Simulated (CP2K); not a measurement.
**A workflow on SiH2BrO2 (SMILES O[Si](O)Br)**

Aim: a structure relaxation (GFN2-xTB), then the harmonic vibrations of SiH2BrO2. 

The results are computed with CP2K 2026.2.

7 further runs of the same task are left out: 2 that didn't finish, 5 set aside as unsound or not needed.

**1. The molecule**

SiH2BrO2: 6 atoms, total charge 0, spin state doublet. As SMILES, `O[Si](O)Br`. All atoms were displaced at random from a relaxed shape. The run starts from this shape.

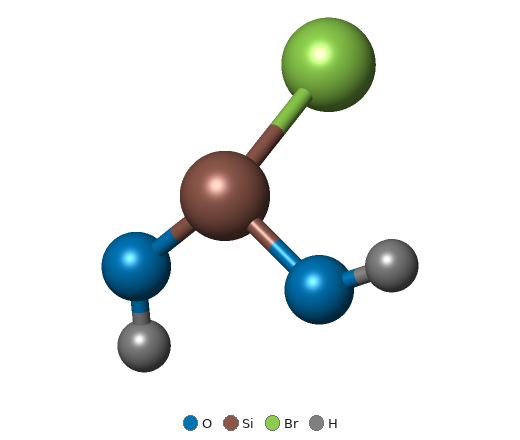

The structure, seen from a chosen angle (oxygen blue, silicon brown, bromine green, hydrogen grey).

**2. A geometry optimisation at GFN2-xTB (run 1)**

qs.inp reads:

```
&GLOBAL
    PROJECT_NAME qs
    RUN_TYPE GEO_OPT
    PRINT_LEVEL LOW
&END GLOBAL
&MOTION
    &GEO_OPT
        OPTIMIZER BFGS
        MAX_ITER 100
        MAX_FORCE 1.0E-04
        RMS_FORCE 6.7E-05
    &END GEO_OPT
    &PRINT
        &TRAJECTORY
            &EACH
                GEO_OPT 1
            &END EACH
        &END TRAJECTORY
        &FORCES ON
            &EACH
                GEO_OPT 1
            &END EACH
        &END FORCES
        &RESTART OFF
        &END RESTART
        &RESTART_HISTORY OFF
        &END RESTART_HISTORY
    &END PRINT
&END MOTION
&FORCE_EVAL
    METHOD QUICKSTEP
    &DFT
        CHARGE 0
        MULTIPLICITY 2
        UKS T
        &QS
            METHOD XTB
            EPS_DEFAULT 1.0E-10
            &XTB
                GFN_TYPE TBLITE
                &TBLITE
                    METHOD GFN2
                &END TBLITE
                CHECK_ATOMIC_CHARGES F
            &END XTB
        &END QS
        &POISSON
            PERIODIC NONE
            POISSON_SOLVER ANALYTIC
        &END POISSON
        &SCF
            SCF_GUESS ATOMIC
            EPS_SCF 1.0E-07
            MAX_SCF 150
            ADDED_MOS 4
            &DIAGONALIZATION
                ALGORITHM STANDARD
            &END DIAGONALIZATION
            &MIXING
                METHOD DIRECT_P_MIXING
                ALPHA 0.4
            &END MIXING
        &END SCF
        &PRINT
            &MOMENTS
                PERIODIC F
                REFERENCE COM
                MAX_MOMENT 1
            &END MOMENTS
            &MULLIKEN OFF
            &END MULLIKEN
            &HIRSHFELD OFF
            &END HIRSHFELD
        &END PRINT
    &END DFT
    &SUBSYS
        &CELL
            ABC [angstrom] 13.9 15.1 15.3
            PERIODIC NONE
        &END CELL
        &COORD
            SCALED T
            O    0.48687662   0.58821162   0.47307611
            Si   0.55525482   0.51192606   0.48600690
            O    0.54012971   0.47585056   0.58536252
            Br   0.52513007   0.39743964   0.39252964
            H    0.43042324   0.60256036   0.50626023
            H    0.56957676   0.42156977   0.60747036
        &END COORD
    &END SUBSYS
&END FORCE_EVAL
```

Run with:

```sh
OMP_NUM_THREADS=1 cp2k.psmp -i qs.inp -o qs.out
```

Log:

```text
CP2K| version string:                                       CP2K version 2026.2
[...]
 GLOBAL| Method name                                                        CP2K
[...]
 GLOBAL| Run type                                                        GEO_OPT
[...]
                             - Atoms:                                          6
[...]
                             - Spherical basis functions:                     28
[...]
 Number of electrons:                                                         13
[...]
  *** SCF run converged in    22 steps ***
[...]
 ENERGY| Total FORCE_EVAL ( QS ) energy [hartree]            -15.036437097137632
[...]
 OPT| Step number                                                              0
[...]
 OPT| Total energy [hartree]                                      -15.0364370971
[...]
 OPT| Step number                                                             11
[...]
 OPT| Total energy [hartree]                                      -15.0450800508
[...]
 OPT| Step number                                                             12
[...]
 OPT| Total energy [hartree]                                      -15.0450803186
[...]
 ***                    GEOMETRY OPTIMIZATION COMPLETED                      ***
[...]
  *** SCF run converged in     2 steps ***
[...]
  Fermi energy:                                                -0.32854812312029
[...]
 TB_DIPOLE| Moment [Debye]          0.84243975       0.50754185       1.90261100
 TB_DIPOLE| Derivative [a.u.]       0.00000000       0.00000000       0.00000000
 ENERGY| Total FORCE_EVAL ( QS ) energy [hartree]            -15.045080318612809
[...]
```

It took 1.6 s on 1 thread of Intel Xeon at 2.60GHz (Ice Lake), shared host; peak memory 0.19 GiB.

Step by step:

```csv
step,energy from the first frame kept (eV),largest force (eV/Å)
1,0.0000,2.3986
2,-0.0606,0.7250
3,-0.0682,0.1738
4,-0.0693,0.0545
5,-0.0696,0.0496
6,-0.0700,0.0513
7,-0.0702,0.0339
8,-0.0703,0.0120
9,-0.0703,0.0095
10,-0.0703,0.0100
11,-0.0703,0.0069
12,-0.0703,0.0068
13,-0.0703,0.0068
```

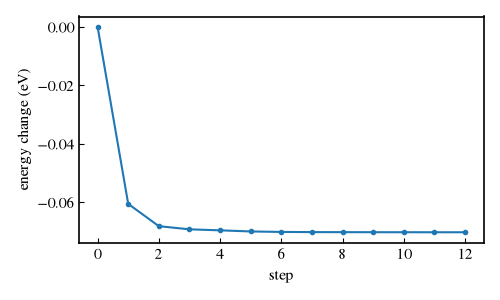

Energy along the run.

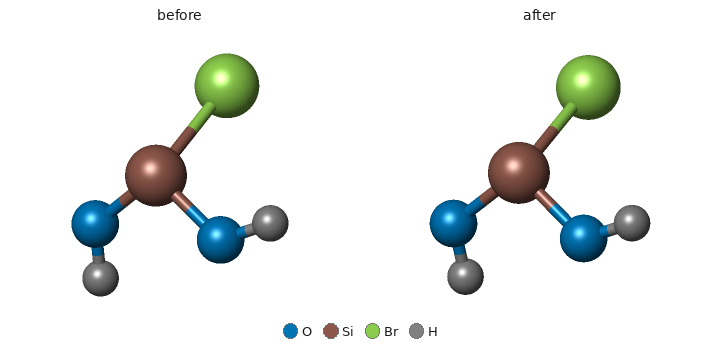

Before and after, at one scale.

After the run. Bond lengths: O1–Si2 1.607 Å, Si2–O3 1.628 Å, Si2–Br4 2.249 Å, O1–H5 0.959 Å, O3–H6 0.952 Å. Angles: O1–Si2–O3 106.8°, O1–Si2–Br4 110.4°, O3–Si2–Br4 107.4°, Si2–O1–H5 121.7°, Si2–O3–H6 123.2°.

**3. Vibrational wavenumbers at GFN2-xTB (run 2)**

calc.py reads:

```python
import numpy as np
from ase import Atoms
from ase.calculators.cp2k import CP2K
from ase.vibrations import Vibrations
from ase.thermochemistry import IdealGasThermo

atoms = Atoms(['O', 'Si', 'O', 'Br', 'H', 'H'],
              positions=[(6.760789, 8.940646, 7.212229),
                         (7.766667, 7.708433, 7.439673),
                         (7.509895, 7.166180, 8.953482),
                         (7.275844, 6.025486, 6.030234),
                         (5.969281, 9.048808, 7.742319),
                         (7.910193, 6.373569, 9.297897)])
atoms.set_cell([13.9, 15.0, 15.3])
atoms.center()
inp = """
&FORCE_EVAL
   METHOD QS
   &DFT
      CHARGE 0
      MULTIPLICITY 2
      UNRESTRICTED_KOHN_SHAM T
      &QS
         METHOD XTB
         EPS_DEFAULT 1.0E-10
         &XTB
            GFN_TYPE TBLITE
            &TBLITE
               METHOD GFN2
            &END TBLITE
            CHECK_ATOMIC_CHARGES F
         &END XTB
      &END QS
      &POISSON
         PERIODIC NONE
         POISSON_SOLVER ANALYTIC
      &END POISSON
      ! SCF settings
      &SCF
         SCF_GUESS ATOMIC
         EPS_SCF 1.0E-08
         MAX_SCF 150
         ADDED_MOS 4
         &DIAGONALIZATION
            ALGORITHM STANDARD
         &END DIAGONALIZATION
         &MIXING
            METHOD DIRECT_P_MIXING
            ALPHA 0.4
         &END MIXING
      &END SCF
      &PRINT
         &MOMENTS
            PERIODIC F
            REFERENCE COM
            MAX_MOMENT 1
         &END MOMENTS
         &MULLIKEN OFF
         &END MULLIKEN
         &HIRSHFELD OFF
         &END HIRSHFELD
      &END PRINT
   &END DFT
   &SUBSYS
   &END SUBSYS
&END FORCE_EVAL
"""
calculator = CP2K(command="cp2k.psmp -s", label="job", inp=inp, basis_set=None, basis_set_file=None, potential_file=None, pseudo_potential=None, xc=None, cutoff=None, max_scf=None, charge=None, uks=False,
            force_eval_method=None, print_level="LOW", poisson_solver=None, stress_tensor=False)
atoms.calc = calculator
energy = atoms.get_potential_energy()
print(f"energy {energy:.6f} eV")
vib = Vibrations(atoms, delta=0.02)
vib.run()
vib.summary()
modes = vib.get_energies()[-12:]
thermo = IdealGasThermo(vib_energies=modes, potentialenergy=energy, atoms=atoms, geometry="nonlinear", symmetrynumber=1, spin=0.5, ignore_imag_modes=True)
thermo.get_gibbs_energy(temperature=298.15, pressure=101325.0)
```

Run with:

```sh
OMP_NUM_THREADS=1 python calc.py
```

Log:

```text
energy -409.397456 eV
---------------------
  #    meV     cm^-1
---------------------
  0    1.6i     12.8i
  1    0.6i      5.1i
  2    0.3i      2.7i
  3    0.0       0.0
  4    0.0       0.2
  5    0.0       0.3
  6   19.3     155.5
  7   22.9     184.4
  8   28.5     229.5
  9   35.4     285.1
 10   39.4     318.2
 11   47.5     383.3
 12   93.1     751.1
 13   97.1     783.1
 14  108.5     874.8
 15  118.1     952.4
 16  440.0    3548.5
 17  457.6    3690.5
---------------------
Zero-point energy: 0.754 eV
Enthalpy components at T = 298.15 K:
===============================
Enthalpy components at T = 298.15 K:
===============================
E_pot               -409.397 eV
E_ZPE                  0.754 eV
Cv_trans (0->T)        0.039 eV
Cv_rot (0->T)          0.039 eV
Cv_vib (0->T)          0.087 eV
-------------------------------
U                   -408.480 eV
===============================
(C_v -> C_p)           0.026 eV
-------------------------------
H                   -408.455 eV
===============================

Entropy components at T = 298.15 K and P = 101325.0 Pa:
=================================================
{"":15s}{"S":13s}     {"T*S:13s}
S_trans (1 bar)    0.0017688 eV/K        0.527 eV
S_rot              0.0011684 eV/K        0.348 eV
S_elec             0.0000597 eV/K        0.018 eV
S_vib              0.0004926 eV/K        0.147 eV
S (1 bar -> P)    -0.0000011 eV/K       -0.000 eV
-------------------------------------------------
S                  0.0034884 eV/K        1.040 eV
=================================================

Free energy components at T = 298.15 K and P = 101325.0 Pa:
=======================
    H       -408.455 eV
 -T*S         -1.040 eV
-----------------------
    G       -409.495 eV
=======================
```

job.out:

```text
CP2K| version string:                                       CP2K version 2026.2
 CP2K| Input file name                                                   job.inp

 GLOBAL| Basis set file name                                           BASIS_SET
 GLOBAL| Potential file name                                           POTENTIAL
 GLOBAL| Coordinate file name                                      __STD_INPUT__
 GLOBAL| Method name                                                        CP2K
 GLOBAL| Project name                                                        job
 GLOBAL| Run type                                                   ENERGY_FORCE
 GLOBAL| FFT library                                                       FFTW3
 GLOBAL| Diagonalization library                                       ScaLAPACK
 GLOBAL| Global print level                                                  LOW
 GLOBAL| Total number of message passing processes                             1
 GLOBAL| Number of threads for this process                                    1
 GLOBAL| CPU model name                           Intel(R) Xeon(R) CPU @ 2.60GHz

 GENERATE|  Preliminary Number of Bonds generated:                             0
 GENERATE|  Achieved consistency in connectivity generation.

 *** WARNING in qs_kind_types.F:2330 :: Information provided in the input ***
[... 109 lines left out ...]
  Non-self consistent dispersion energy:                        0.00000113140404
[... 34 lines left out ...]
  Step     Update method      Time    Convergence         Total energy    Change
[... 29 lines left out ...]
  Total energy (extrapolated to T->0):                        -15.04476350699357
[... 51 lines left out ...]
  Electrostatic energy:                                         0.04887502721851
[... 12 lines left out ...]
 TB_DIPOLE| Moment [Debye]          0.77590304       0.56827052       1.90193560
[... 50 lines left out ...]
  Fermi energy:                                                -0.32790345522941
[... 51 lines left out ...]
  Core Hamiltonian energy:                                    -15.15395509418920
[... 12 lines left out ...]
 TB_DIPOLE| Ref. Point [Bohr]      13.88334551      12.85834241      12.83653955
[... 50 lines left out ...]
  Non-self consistent dispersion energy:                        0.00000113376846
[... 34 lines left out ...]
  Step     Update method      Time    Convergence         Total energy    Change
[... 17 lines left out ...]
  *** SCF run converged in    15 steps ***

  Core Hamiltonian energy:                                    -15.15732504859834
  Repulsive potential energy:                                   0.07180612451640
  Electrostatic energy:                                         0.04863954525282
  Self-consistent dispersion energy:                           -0.00364569144472
  Non-self consistent dispersion energy:                        0.00000112910381
  Correction for halogen bonding:                               0.00000000000000
  Electronic entropic energy:                                  -0.00000439782195
  Fermi energy:                                                -0.32863541629153

  Total energy:                                               -15.04495276268684
  Total energy (extrapolated to T->0):                        -15.04495056377586

 TB_DIPOLE| Dipole type                                             non-periodic
 TB_DIPOLE| Ref. Point [Bohr]      13.88334551      12.85408416      12.84079780
 TB_DIPOLE| Moment [a.u.]           0.32964687       0.20102809       0.73016791
 TB_DIPOLE| Moment [Debye]          0.83787870       0.51096239       1.85590154
 TB_DIPOLE| Derivative [a.u.]       0.00000000       0.00000000       0.00000000

 ENERGY| Total FORCE_EVAL ( QS ) energy [har
```

Wall time 4.2 s (1 thread of Intel Xeon at 2.60GHz (Ice Lake), shared host); peak memory 0.19 GiB.

**4. Results**

| quantity | value |
| --- | --- |
| run 1, GFN2-xTB: total energy at the end | -15.04508 Eh |
| run 1, GFN2-xTB: dipole moment (from atomic charges alone) | 2.14 D |
| run 2, GFN2-xTB: lowest harmonic wavenumber | 156 cm⁻¹ |
| run 2, GFN2-xTB: highest harmonic wavenumber | 3690 cm⁻¹ |
| run 2, GFN2-xTB: zero-point energy | 72.7 kJ/mol |
| run 2, GFN2-xTB: ideal-gas entropy at 298.15 K (symmetry number 1 as used) | 80.4 cal/(mol K) |

In words: The dipole (run 1, GFN2-xTB) comes from point charges on the atoms alone, without atomic dipoles, so it is partial. The optimisation (run 1, GFN2-xTB) took 12 steps and changed the energy by -0.235 eV. All 12 modes (run 2, GFN2-xTB) are real, so the shape is a minimum at this level.
